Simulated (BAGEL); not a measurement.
# C3F6 (hexafluoropropylene): a chain of runs

We compute the energy (HF/def2-SVP), then the energy (NEVPT2(2,2)/def2-SVP) of C3F6 (hexafluoropropylene). 

The results are computed with BAGEL 1.2.2.

1 further run of the same task is left out (set aside as unsound or not needed).

### 1 The structure to begin with

C3F6: 9 atoms, total charge 0, spin state singlet. As SMILES, `FC(F)=C(F)C(F)(F)F`. One bond was lengthened or shortened from a relaxed shape.

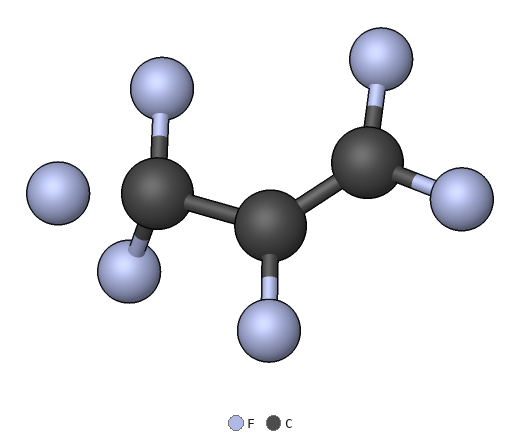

The structure, seen from a chosen angle (fluorine light blue, carbon dark grey).

### 2 A single-point energy at HF/def2-SVP (density fitting with svp-jkfit) (run 1)

Contents of input.json:

```json
{ "bagel" : [

{
  "title" : "molecule",
  "basis" : "svp",
  "df_basis" : "svp-jkfit",
  "angstrom" : true,
  "geometry" : [
    { "atom" : "F", "xyz" : [    2.157659,   -0.124184,    0.616636 ] },
    { "atom" : "C", "xyz" : [    1.445909,    0.067096,   -0.455054 ] },
    { "atom" : "F", "xyz" : [    2.182329,    0.111706,   -1.529454 ] },
    { "atom" : "C", "xyz" : [    0.127199,    0.204936,   -0.491574 ] },
    { "atom" : "F", "xyz" : [   -0.472971,    0.395856,   -1.664084 ] },
    { "atom" : "C", "xyz" : [   -0.821631,    0.172666,    0.664636 ] },
    { "atom" : "F", "xyz" : [   -1.850240,   -0.954150,    0.485310 ] },
    { "atom" : "F", "xyz" : [   -1.503591,    1.318706,    0.742156 ] },
    { "atom" : "F", "xyz" : [   -0.191561,   -0.017064,    1.818506 ] }
  ]
},
{
  "title" : "hf"
},
{
  "title" : "print",
  "file" : "orbitals.molden",
  "orbitals" : true
}

]}
```

Command:

```bash
$ BAGEL_NUM_THREADS=1 BAGEL input.json > input.out
```

The log of the run:

```text
* using 1 threads per process

  ===============================================================
  ===============================================================

  *** Geometry ***

  { "atom" : "F", "xyz" : [      4.077385,     -0.234674,      1.165273 ] },
  { "atom" : "C", "xyz" : [      2.732372,      0.126793,     -0.859927 ] },
  { "atom" : "F", "xyz" : [      4.124004,      0.211094,     -2.890249 ] },
  { "atom" : "C", "xyz" : [      0.240371,      0.387273,     -0.928940 ] },
  { "atom" : "F", "xyz" : [     -0.893786,      0.748059,     -3.144663 ] },
  { "atom" : "C", "xyz" : [     -1.552658,      0.326291,      1.255980 ] },
  { "atom" : "F", "xyz" : [     -3.496447,     -1.803082,      0.917103 ] },
  { "atom" : "F", "xyz" : [     -2.841375,      2.491993,      1.402472 ] },
  { "atom" : "F", "xyz" : [     -0.361998,     -0.032246,      3.436478 ] },

  Number of auxiliary basis functions:      687

  Since a DF basis is specified, we compute 2- and 3-index integrals:
    o Being stored without compression. Storage requirement is 0.087 GB

  Number of basis functions:      126
  Number of electrons      :       72

    * METHOD: MOLECULE                             0.44

  *** RHF ***

  === Nuclear Repulsion ===
   504.5259941047

      * DIIS with orbital gradients will be used.

  === RHF iteration (svp) ===
      0       -709.12997799          0.01981194           0.22
      1       -709.38285324          0.01424898           0.24
      2       -709.57989541          0.00124162           0.20
      3       -709.58282315          0.00046450           0.21
      4       -709.58316548          0.00012666           0.21
      5       -709.58320685          0.00003838           0.20
      6       -709.58321068          0.00001709           0.30
      7       -709.58321134          0.00000449           0.29
      8       -709.58321140          0.00000139           0.28
      9       -709.58321141          0.00000054           0.28
     10       -709.58321141          0.00000021           0.23
     11       -709.58321141          0.00000006           0.21
     12       -709.58321141          0.00000002           0.22
     13       -709.58321141          0.00000001           0.21
     14       -709.58321141          0.00000000           0.24
    * SCF iteration converged.

    * Permanent dipole moment:
           (   -0.757361,    -0.210279,    -0.003340) a.u.

    * METHOD: HF                                   3.87

    * METHOD: PRINT                                0.03

  ===============================================================
```

It took 4.8 s on 1 thread of Intel Xeon 6975P-C (Granite Rapids), shared host; peak memory 0.28 GiB.

### 3 A single-point energy at NEVPT2(2,2)/def2-SVP (density fitting with svp-jkfit) (run 2)

Contents of nevpt2.json:

```json
{ "bagel": [

{
  "title": "molecule",
  "basis": "svp",
  "df_basis": "svp-jkfit",
  "angstrom": true,
  "geometry": [
    { "atom": "F", "xyz": [    2.157659,   -0.124184,    0.616636 ] },
    { "atom": "C", "xyz": [    1.445909,    0.067096,   -0.455054 ] },
    { "atom": "F", "xyz": [    2.182329,    0.111706,   -1.529454 ] },
    { "atom": "C", "xyz": [    0.127199,    0.204936,   -0.491574 ] },
    { "atom": "F", "xyz": [   -0.472971,    0.395856,   -1.664084 ] },
    { "atom": "C", "xyz": [   -0.821631,    0.172666,    0.664636 ] },
    { "atom": "F", "xyz": [   -1.850240,   -0.954150,    0.485310 ] },
    { "atom": "F", "xyz": [   -1.503591,    1.318706,    0.742156 ] },
    { "atom": "F", "xyz": [   -0.191561,   -0.017064,    1.818506 ] }
  ]
},
{
  "title": "hf"
},
{
  "title": "nevpt2",
  "nstate": 1,
  "nact": 2,
  "nclosed": 35,
  "active": [15, 40],
  "maxiter": 200,
  "natocc": true,
  "ncore": 9
},
{
  "title": "print",
  "file": "orbitals.molden",
  "orbitals": true
}

]}
```

Command:

```bash
$ BAGEL_NUM_THREADS=1 BAGEL nevpt2.json > nevpt2.out
```

The log of the run:

```text
* using 1 threads per process

  ===============================================================
  ===============================================================

  *** Geometry ***

  { "atom" : "F", "xyz" : [      4.077385,     -0.234674,      1.165273 ] },
  { "atom" : "C", "xyz" : [      2.732372,      0.126793,     -0.859927 ] },
  { "atom" : "F", "xyz" : [      4.124004,      0.211094,     -2.890249 ] },
[... 5 lines of this table left out ...]
  { "atom" : "F", "xyz" : [     -0.361998,     -0.032246,      3.436478 ] },

  Number of auxiliary basis functions:      687

  Since a DF basis is specified, we compute 2- and 3-index integrals:
    o Being stored without compression. Storage requirement is 0.087 GB

  Number of basis functions:      126
  Number of electrons      :       72

    * METHOD: MOLECULE                             0.46

  *** RHF ***

[... 11 lines left out ...]
    * SCF iteration converged.
[... 1 line left out ...]
    * Permanent dipole moment:
[... 22 lines left out ...]
      0  0      -709.58371335     7.36e-05      0.05

      1  0      -709.59455009     7.56e-04      1.35
[... 29 lines of this table left out ...]
     16  0      -709.61572664     8.02e-09      1.13

    * Second-order optimization converged. *

     guess   0:   closed 1.                   open ..

  === FCI iteration ===

      0  0      -709.58178260     1.15e-01      0.00
      1  0      -709.61519600     1.13e-02      0.00
      2  0 *    -709.61572664     1.56e-15      0.00

     * ci vector, state   0, <S^2> = 0.0000
       2.     0.9893067489
       .2    -0.1458497739

  === DF-NEVPT2 calculation ===

    * 3-index integral transformation done
    * assembly done

      NEVPT2 correlation energy:   -1.4448033407      0.77

          (+0)     -1.3159157176
          (+0)'    -0.0519265854
          (+1)     -0.0246336199
          (+1)'    -0.0000000000
          (+2)     -0.0010963224
          (-1)     -0.0464940541
          (-1)'     0.0000000000
          (-2)     -0.0047370414

      NEVPT2 total energy:       -711.0605299843

    * METHOD: NEVPT2                              24.60

    * METHOD: PRINT                                0.02

  ===============================================================
```

Wall time 29 s (1 thread of Intel Xeon 6975P-C (Granite Rapids), shared host); peak memory 0.29 GiB.

### 4 Summary of results

| quantity | value |
| --- | --- |
| run 1, HF/def2-SVP: total energy | -709.58321 Eh |
| run 1, HF/def2-SVP: dipole moment | 2.00 D |
| run 1, HF/def2-SVP: HOMO energy | -11.97 eV |
| run 1, HF/def2-SVP: LUMO energy | 3.09 eV |
| run 1, HF/def2-SVP: HOMO–LUMO gap | 15.06 eV |
| run 2, NEVPT2(2,2)/def2-SVP: total energy | -711.06053 Eh |
